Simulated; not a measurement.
**Changed inputs in constrained RPA: ReS2 (1T sheet)**

What does U in ReS2 (1T sheet) depend on besides the window?

Program: an electronic-structure code. Level of theory: constrained RPA on PBE, plane waves, PAW. Results are calculated unless marked as measured.

### Step 1. The structure

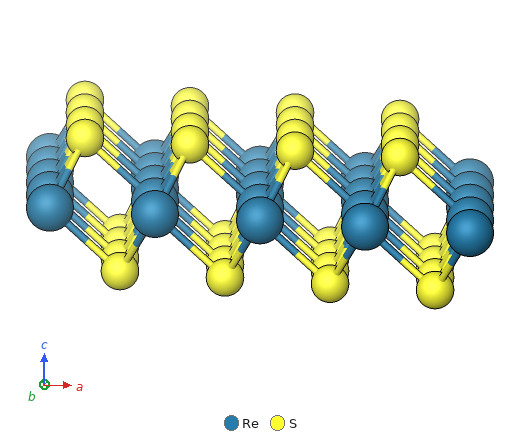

The cell as given, nearly edge on (rhenium blue, sulfur yellow). 4×4×1 cells are drawn. Some periodic images of atoms are drawn too.

The cell holds 3 atoms: 1 Re and 2 S. Cell: a = 3.103 Å, b = 3.103 Å, c = 29.617 Å, α = 90.0°, β = 90.0°, γ = 120.0°. Vacuum lies along c.

Coordinates:

```cif
data_structure
_symmetry_space_group_name_H-M 'P 1'
_symmetry_Int_Tables_number 1
_cell_length_a 3.1034
_cell_length_b 3.1034
_cell_length_c 29.6172
_cell_angle_alpha 90.000
_cell_angle_beta 90.000
_cell_angle_gamma 120.000
_cell_volume 247.03
loop_
_atom_site_label
_atom_site_type_symbol
_atom_site_fract_x
_atom_site_fract_y
_atom_site_fract_z
_atom_site_occupancy
Re1 Re 0.00000 0.00000 0.31922 1
S2 S 0.33333 0.66667 0.37425 1
S3 S 0.66667 0.33333 0.26419 1
```

The structure was relaxed with PBE. The structure was generated from a model, not taken from a measurement. The runs that relaxed it are not among those shown. The program's search for lower electronic states was switched off, so nothing shows that the state found is the lowest. Spin-orbit coupling is left out unless a step names it. The default PAW set here is soft_2. Its files were made with PBE. The Coulomb interaction is cut off across the vacuum.

### Step 2. Base: Re t2g + anion p, bands v8 to c1, 6×6×1 mesh, medium accuracy

Constrained RPA screens the interaction with every transition except those inside the target bands, which a later many-body model would treat itself.

File input.yaml:

```yaml
crystal:
  lattice:
    - [0.0, 2.19441384, 2.19441384]
    - [2.19441384, -2.19441384, 0.0]
    - [17.09949059, 17.09949059, -17.09949059]
  atoms:
    - { symbol: Re, position: [0.0, 0.0, 0.3192165679] }
    - { symbol: S, position: [0.3333333333, 0.6666666667, 0.3742460389] }
    - { symbol: S, position: [0.6666666667, 0.3333333333, 0.2641870969] }
  periodic: [true, true, false]
kpoints:
  mp_grid: { grid: [12, 12, 1] }
hamiltonian:
  xc: pbe
scf:
  occupations: { method: gaussian, width: 0.08 }
  n_extra_bands: 19
  max_iter: 150
  lower_state_search: "off"
output:
  crpa:
    kmesh: [6, 6, 1]
    target_bands: [v8, c1]
    projections:
      - { species: Re, l: d, shell: 5, orbitals: [dxz, dyz, dxy] }
      - { species: S, l: p, shell: 3 }
  local_orbitals:
    kmesh: [12, 12, 1]
    orbitals:
      - { species: Re, l: d, shell: 5, orbitals: [dxz, dyz, dxy] }
      - { species: S, l: p, shell: 3 }
    window: { bands: [v8, c1] }
    seedname: lo
```

The run is started by

```bash
$ dft run input.yaml --threads 8 --pin off --max-ram 14745MiB --backend cpu --events-out ev --progress --plain --runs-dir out
```

Numbers of over 12 decimals in the logs are rounded to 6 here.

What it wrote:

```text
scf.n_extra_bands = 19 over 14 filled bands (N_el = 27.0): the run solves 33 bands
Engine: dft, aarch64-unknown-linux-gnu
Pseudopotentials: kind: paw
Pseudopotential: Re, paw, valence charge 15, recommended cutoff 420 eV (normal), Re.paw
Pseudopotential: S, paw, valence charge 6, recommended cutoff 420 eV (normal), S.paw
Functional definition: PBE
  parameter kappa = 0.804
  parameter beta = 0.066725
  exchange = pbe_x(kappa = kappa, mu = beta*pi^2/3)
  correlation = pbe_c(beta = beta)
Crystal: 3 atoms, lattice volume = 247.025 Å³
Basis set: ecut = 420 eV, 4779 PW (Γ)
Bands: 33, of which v1, the nominal top of the filled ones, is band 14 counted from 1 (13 counted from 0)
Symmetry: 12 space group operations
Space group: P-3m1 (ITA 164), of the structure as read, at distance tolerance 6.3e-5 Å
k-points: 19 of 144
Non-local potential: Re, projectors of the file, l = 0: 3, l = 1: 2, l = 2: 2, l = 3: 1
Non-local potential: S, projectors of the file, l = 0: 2, l = 1: 2, l = 2: 2
PAW form: soft (Blöchl's): semilocal exchange-correlation on the pseudo side does not see the compensation charge
PAW one-centre angular grid: Re, 590 points (default); XC on 64 Gauss nodes
PAW one-centre angular grid: S, 110 points (default); XC on 64 Gauss nodes
Initial density: superposition of atomic densities (neutral atoms: chi_scale 0, normalization atom), corrected by the library's trained network
Initial wavefunctions: pseudopotential atomic-orbital guess
Functional: x = pbe(κ = 0.804, μ = 0.219515), c = pbe(β = 0.066725)
SCF iter   1: F=—  HF=-12672.848960 eV  |F-HF|=—  |Δ(HF+E_count)|=         —  Δρ=5.36e-3  dr2=1.97e-1  ethr=1.77e-3  ⟨swp⟩=12.7  Hψ=5534  notcnv=0  defer=140
preconditioner: auto → LDOS  [metal: Δε(μ)=0.058 eV  Ē_g=14.102 eV  σ=0.080 eV  W_gap=0.36  n_scr=16 (ndim 8)  ℏωp=10.3 eV  f_vac=0.755  D(μ)=2.10/eV (n_scr^D=10)  β→1.0]
SCF iter   2: F=—  HF=-12672.824266 eV  |F-HF|=—  |Δ(HF+E_count)|=   2.47e-2  Δρ=1.55e-3  dr2=3.03e-3  ethr=7.30e-4  ⟨swp⟩=2.5  Hψ=940  notcnv=0  defer=249
SCF iter   3: F=—  HF=-12672.826248 eV  |F-HF|=—  |Δ(HF+E_count)|=   1.98e-3  Δρ=4.40e-4  dr2=1.16e-3  ethr=1.12e-5  ⟨swp⟩=3.5  Hψ=948  notcnv=0  defer=249
SCF iter   4: F=—  HF=-12672.826030 eV  |F-HF|=—  |Δ(HF+E_count)|=   2.18e-4  Δρ=1.71e-4  dr2=8.29e-5  ethr=4.28e-6  ⟨swp⟩=3.1  Hψ=792  notcnv=0  defer=249
SCF iter   5: F=—  HF=-12672.826019 eV  |F-HF|=—  |Δ(HF+E_count)|=   1.07e-5  Δρ=3.35e-5  dr2=2.69e-6  ethr=3.07e-7  ⟨swp⟩=3.4  Hψ=863  notcnv=0  defer=249
SCF iter   6: F=-12672.826020 eV  HF=-12672.826020 eV  |F-HF|=3.48e-8  |Δ(HF+E_count)|=   8.98e-7  Δρ=5.86e-6  dr2=7.77e-8  ethr=3.70e-10  ⟨swp⟩=19.0  Hψ=6652  notcnv=0
SCF 1 converged in 6 iterations: F = -12672.826020 eV  dr2 = 7.77e-8
[...]
NSCF: frozen V_eff on 22 k-points
[...]
cRPA screening: q 26/36 (q-point 12)
cRPA screening: q 28/36 (q-point 15)
cRPA screening: q 30/36 (q-point 16)
cRPA screening: q 34/36 (q-point 17)
cRPA screening: q 36/36 (q-point 22)
SCF converged after 6 iterations
Free energy (F): -12672.826020 eV
Harris-Foulkes:  -12672.826020 eV  (|F-HF|=3.48e-8)
Internal energy: -12672.818748 eV  (E = F + TS)
E sigma→0 (E₀):  -12672.822384 eV
Entropy (-TS):   -0.007272 eV (-2.424 meV/atom)
Fermi energy:    -5.026326 eV
--- Per-component energies (eV) ---
  E_band       = -670.518515
  E_kinetic    = 753.220925
  E_local      = -48982.933560  (includes V_loc(G=0)·N_el)
  E_nonlocal   = 106.700902
  E_hartree    = 24041.443893
  E_xc         = -597.121070
  E_vxc        = -477.666523  (∫ρ·V_xc dr)
  E_paw        = -9859.424556  (= ΣΔE_a)
  E_vpaw       = -152.756776  (= ΣTr[D̂ρ^β])
  E_aug_tail   = -0.000071  (compensation charges beyond the density's cutoff)
  E_ewald      = 21865.294788
  E_smearing   = -0.007272  (= −TS)
  E_closure    = 0.000000  (closes the sum)
  Σ components = -12672.826020   (vs F -12672.826020, Δ=0.00e0)
--- Band table (eV; the first three rows and the last of 19) ---
  k-point 0: bands = [... 10 lower, -6.9473, -6.5717, -6.5717, -5.1116, -5.1116, -2.0021, -2.0021, -0.7051, ... 15 higher]
  k-point 1: bands = [... 10 lower, -7.1403, -6.8368, -6.8208, -5.1717, -4.8873, -2.4017, -2.0658, -0.5145, ... 15 higher]
  k-point 2: bands = [... 10 lower, -7.6803, -7.2239, -6.9279, -5.1771, -4.5956, -2.9508, -2.1383, -0.0584, ... 15 higher]
  k-point 18: bands = [... 10 lower, -9.4417, -9.3272, -5.1310, -5.1310, -4.6984, -2.0829, -2.0829, 0.1710, ... 15 higher]
  the weakly bound empty levels are not read free of the cell's end (no_gap_told)
--- cRPA (band scheme, projected local orbitals): target bands 7..15 (1-based), 9 Wannier function(s), 6×6×1 mesh, 30 bands' worth read of 35 solved, ecut_chi 136.0 eV, v(q+G=0) probe_charge, pair densities all_electron ---
  χ-basis size per q: N_G = 819..915
  window electrons = 15.0000, filled by tetrahedron_uncorrected; constrained ε̄⁻¹(q = 0, 0) head = 0.591237; min gauge Gram eig = 0.3055
  Kanamori averages over each shell's own Wannier functions (sites counted from 0, functions from 1):
  Each shell's averages of U are screened by what lies outside the whole window alone: parameters of one model of all the shells.
    Site 0, 5D, 3 of 5 d orbitals (Wannier functions 1, 2, 3; wannier90's mr 2, 3, 5):
      screened: U = 3.9818 eV, U' = 3.1579 eV, J = 0.3857 eV
      screened, to within: U = 6.2e-3 eV, U' = 6.2e-3 eV, J = 5.9e-4 eV
      bare: V = 13.1875 eV, V' = 12.0507 eV, J = 0.5359 eV
    Site 1, 3P, 3 of 3 p orbitals (Wannier functions 4, 5, 6; wannier90's mr 1, 2, 3):
      screened: U = 3.8634 eV, U' = 2.9692 eV, J = 0.3405 eV
      screened, to within: U = 6.1e-3 eV, U' = 6.1e-3 eV, J = 6.7e-4 eV
      bare: V = 11.4448 eV, V' = 9.9073 eV, J = 0.5660 eV
    Site 2, 3P, 3 of 3 p orbitals (Wannier functions 7, 8, 9; wannier90's mr 1, 2, 3):
      screened: U = 3.8634 eV, U' = 2.9692 eV, J = 0.3405 eV
      screened, to within: U = 6.1e-3 eV, U' = 6.1e-3 eV, J = 6.7e-4 eV
      bare: V = 11.4448 eV, V' = 9.9073 eV, J = 0.5660 eV
  Hermiticity witness max|P − P†| over intra, direct and exchange elements: 1.24e-14 eV (screened), 8.90e-16 eV (bare)
  Reality witness max|Im| over intra, direct and exchange elements: 6.30e-12 eV (screened), 1.77e-11 eV (bare)
```

Wall time 93 s (8 threads of Arm Neoverse V2, shared host); peak memory 2.4 GiB; 11 min of CPU time.

Numbers from this step:

```yaml
u: 3.982 eV
u_prime_inter_orbital: 3.158 eV
j: 0.3857 eV
bare_v: 13.19 eV
bare_j: 0.5359 eV
stated_bound_on_u: 0.006152 eV
u_over_bare_v: 0.3019
electrons_in_the_window: 15.00
head_of_the_constrained_inverse_dielectric_matrix: 0.5912
least_eigenvalue_of_the_projection_s_overlap: 0.3055
target_functions: 9
bands_in_the_sums: 30
r_m_s_miss_of_the_model_bands: 0.001866 eV
width_of_the_target_bands: 9.332 eV
weight_of_the_projected_orbitals_in_the_window: 0.9356
```

On the Re t2g shell, screening brings the on-site interaction from 13.2 eV down to U = 3.98 eV.

### Step 3. Changed: 9×9×1 mesh

input.yaml: that of step 2 with these lines changed.

```diff
@@ -21,3 +21,3 @@
   crpa:
-    kmesh: [6, 6, 1]
+    kmesh: [9, 9, 1]
     target_bands: [v8, c1]
@@ -26,8 +26 @@
       - { species: S, l: p, shell: 3 }
-  local_orbitals:
-    kmesh: [12, 12, 1]
-    orbitals:
-      - { species: Re, l: d, shell: 5, orbitals: [dxz, dyz, dxy] }
-      - { species: S, l: p, shell: 3 }
-    window: { bands: [v8, c1] }
-    seedname: lo
```

What it wrote:

```text
[...]
Crystal: 3 atoms, lattice volume = 247.025 Å³
Basis set: ecut = 420 eV, 4779 PW (Γ)
Bands: 33, of which v1, the nominal top of the filled ones, is band 14 counted from 1 (13 counted from 0)
Symmetry: 12 space group operations
[...]
k-points: 19 of 144
[...]
SCF iter   1: F=—  HF=-12672.848960 eV  |F-HF|=—  |Δ(HF+E_count)|=         —  Δρ=5.36e-3  dr2=1.97e-1  ethr=1.77e-3  ⟨swp⟩=12.7  Hψ=5534  notcnv=0  defer=140
[...]
SCF iter   6: F=-12672.826020 eV  HF=-12672.826020 eV  |F-HF|=3.48e-8  |Δ(HF+E_count)|=   8.98e-7  Δρ=5.86e-6  dr2=7.77e-8  ethr=3.70e-10  ⟨swp⟩=19.0  Hψ=6652  notcnv=0
SCF 1 converged in 6 iterations: F = -12672.826020 eV  dr2 = 7.77e-8
[...]
NSCF: frozen V_eff on 12 k-points
[...]
cRPA screening: q 1/81
cRPA screening: q 2/81
cRPA screening: q 6/81 (q-point 3)
cRPA screening: q 10/81 (q-point 4)
cRPA screening: q 14/81 (q-point 5)
[...]
k-point 18: bands = [... 10 lower, -9.4417, -9.3272, -5.1310, -5.1310, -4.6984, -2.0829, -2.0829, 0.1710, ... 15 higher]
  the weakly bound empty levels are not read free of the cell's end (no_gap_told)
[...]
χ-basis size per q: N_G = 819..915
[...]
Site 0, 5D, 3 of 5 d orbitals (Wannier functions 1, 2, 3; wannier90's mr 2, 3, 5):
      screened: U = 3.9976 eV, U' = 3.1748 eV, J = 0.3852 eV
      screened, to within: U = 6.1e-3 eV, U' = 6.1e-3 eV, J = 5.7e-4 eV
      bare: V = 13.1574 eV, V' = 12.0220 eV, J = 0.5348 eV
    Site 1, 3P, 3 of 3 p orbitals (Wannier functions 4, 5, 6; wannier90's mr 1, 2, 3):
      screened: U = 3.8639 eV, U' = 2.9718 eV, J = 0.3398 eV
      screened, to within: U = 5.8e-3 eV, U' = 5.8e-3 eV, J = 6.2e-4 eV
      bare: V = 11.4196 eV, V' = 9.8840 eV, J = 0.5653 eV
    Site 2, 3P, 3 of 3 p orbitals (Wannier functions 7, 8, 9; wannier90's mr 1, 2, 3):
      screened: U = 3.8639 eV, U' = 2.9718 eV, J = 0.3398 eV
      screened, to within: U = 5.8e-3 eV, U' = 5.8e-3 eV, J = 6.2e-4 eV
      bare: V = 11.4196 eV, V' = 9.8840 eV, J = 0.5653 eV
[...]
[key lines of the parts left out:]
SCF converged after 6 iterations
Free energy (F): -12672.826020 eV
Fermi energy:    -5.026326 eV
```

Run time: 6.2 min. Hardware: 8 threads; peak memory 2.5 GiB; 47 min of CPU time.

Numbers from this step:

```yaml
u: 3.998 eV
u_prime_inter_orbital: 3.175 eV
j: 0.3852 eV
bare_v: 13.16 eV
bare_j: 0.5348 eV
stated_bound_on_u: 0.006011 eV
u_over_bare_v: 0.3038
electrons_in_the_window: 15.00
head_of_the_constrained_inverse_dielectric_matrix: 0.6144
least_eigenvalue_of_the_projection_s_overlap: 0.3055
target_functions: 9
bands_in_the_sums: 30
width_of_the_target_bands: 9.332 eV
weight_of_the_projected_orbitals_in_the_window: 0.9356
```

On the Re t2g shell, screening brings the on-site interaction from 13.2 eV down to U = 4.00 eV.

### Step 4. Changed: accuracy high

input.yaml: that of step 3 with these lines changed.

```diff
@@ -21,3 +21,3 @@
   crpa:
-    kmesh: [9, 9, 1]
+    kmesh: [6, 6, 1]
     target_bands: [v8, c1]
@@ -26 +26,2 @@
       - { species: S, l: p, shell: 3 }
+    accuracy: high
```

What it wrote:

```text
[...]
Crystal: 3 atoms, lattice volume = 247.025 Å³
Basis set: ecut = 420 eV, 4779 PW (Γ)
Bands: 33, of which v1, the nominal top of the filled ones, is band 14 counted from 1 (13 counted from 0)
Symmetry: 12 space group operations
[...]
k-points: 19 of 144
[...]
screened: U = 3.8640 eV, U' = 2.9696 eV, J = 0.3405 eV
      screened, to within: U = 6.1e-4 eV, U' = 6.1e-4 eV, J = 6.6e-5 eV
      bare: V = 11.4448 eV, V' = 9.9073 eV, J = 0.5660 eV
    Site 2, 3P, 3 of 3 p orbitals (Wannier functions 7, 8, 9; wannier90's mr 1, 2, 3):
      screened: U = 3.8640 eV, U' = 2.9696 eV, J = 0.3405 eV
      screened, to within: U = 6.1e-4 eV, U' = 6.1e-4 eV, J = 6.6e-5 eV
      bare: V = 11.4448 eV, V' = 9.9073 eV, J = 0.5660 eV
[...]
[key lines of the parts left out:]
SCF converged after 6 iterations
Free energy (F): -12672.826020 eV
Fermi energy:    -5.026326 eV
```

Wall time 2.7 min (8 threads); peak memory 2.5 GiB; 20 min of CPU time.

Numbers from this step:

```
U                                                 : 3.983 eV
U prime (inter-orbital)                           : 3.158 eV
J                                                 : 0.3858 eV
bare V                                            : 13.19 eV
bare J                                            : 0.5359 eV
stated bound on U                                 : 5.82e-4 eV
U over bare V                                     : 0.3020
electrons in the window                           : 15.00
head of the constrained inverse dielectric matrix : 0.5912
least eigenvalue of the projection's overlap      : 0.3055
target functions                                  : 9
bands in the sums                                 : 30
width of the target bands                         : 9.332 eV
weight of the projected orbitals in the window    : 0.9356
```

On the Re t2g shell, screening brings the on-site interaction from 13.2 eV down to U = 3.98 eV.

### Step 5. Changed: accuracy low

input.yaml: that of step 4 with these lines changed.

```diff
@@ -26,2 +26,2 @@
       - { species: S, l: p, shell: 3 }
-    accuracy: high
+    accuracy: low
```

What it wrote:

```text
[...]
Crystal: 3 atoms, lattice volume = 247.025 Å³
Basis set: ecut = 420 eV, 4779 PW (Γ)
Bands: 33, of which v1, the nominal top of the filled ones, is band 14 counted from 1 (13 counted from 0)
Symmetry: 12 space group operations
[...]
k-points: 19 of 144
[...]
screened: U = 3.8385 eV, U' = 2.9506 eV, J = 0.3387 eV
      screened, to within: U = 1.4e-1 eV, U' = 1.4e-1 eV, J = 1.1e-2 eV
      bare: V = 11.4448 eV, V' = 9.9073 eV, J = 0.5660 eV
    Site 2, 3P, 3 of 3 p orbitals (Wannier functions 7, 8, 9; wannier90's mr 1, 2, 3):
      screened: U = 3.8385 eV, U' = 2.9506 eV, J = 0.3387 eV
      screened, to within: U = 1.4e-1 eV, U' = 1.4e-1 eV, J = 1.1e-2 eV
      bare: V = 11.4448 eV, V' = 9.9073 eV, J = 0.5660 eV
[...]
[key lines of the parts left out:]
SCF converged after 6 iterations
Free energy (F): -12672.826020 eV
Fermi energy:    -5.026326 eV
```

Elapsed: 45 s, on 8 threads; peak memory 2.3 GiB; 5.5 min of CPU time.

Numbers from this step:

* U: 3.951 eV
* U prime (inter-orbital): 3.134 eV
* J: 0.3822 eV
* bare V: 13.19 eV
* bare J: 0.5359 eV
* stated bound on U: 0.1340 eV
* U over bare V: 0.2996
* electrons in the window: 15.00
* head of the constrained inverse dielectric matrix: 0.5911
* least eigenvalue of the projection's overlap: 0.3055
* target functions: 9
* bands in the sums: 30
* width of the target bands: 9.332 eV
* weight of the projected orbitals in the window: 0.9356

On the Re t2g shell, screening brings the on-site interaction from 13.2 eV down to U = 3.95 eV.

### Step 6. Changed: spin-orbit coupling, which the program doesn't serve

This step: constrained RPA on PBE with spin-orbit coupling, plane waves, PAW.

input.yaml: that of step 5 with these lines changed.

```diff
@@ -19,2 +19,5 @@
   lower_state_search: "off"
+magnetization:
+  noncollinear: true
+  spin_orbit: true
 output:
@@ -26,2 +29 @@
       - { species: S, l: p, shell: 3 }
-    accuracy: low
```

What it wrote:

```text
Error: output.crpa with magnetization.noncollinear: true — the cRPA pipeline runs scalar-band solve channels only (unpolarised or collinear) — spinor oscillator elements are not implemented; use a collinear or unpolarised deck, or drop the output.crpa: request
```

The job ended after 0.02 s (8 threads; peak memory 0.033 GiB).

The program refused the input before any cycle.

The program's message: “Error: output.crpa with magnetization.noncollinear: true — the cRPA pipeline runs scalar-band solve channels only (unpolarised or collinear) — spinor oscillator elements are not implemented; use a col …”

The fault put into this input: spin-orbit coupling, which the program doesn't serve.

[end of part 1 of 2]

[Paths, hosts, dates, memory and timing lines, banners, echoed tables and standing remarks are left out of the program output.]

[Logs are printed without paths, hosts, clocks, repeated set-up lines and the standing remarks that a program may print on its own settings, such as how far it seeks lower states.]

[Runs of the session that timed out or met a known fault of the program may be left out.]

[Hosts, paths, dates, database ids (printed as entryN), source tags and the programs' standing remarks are cut or masked in the printed files.]
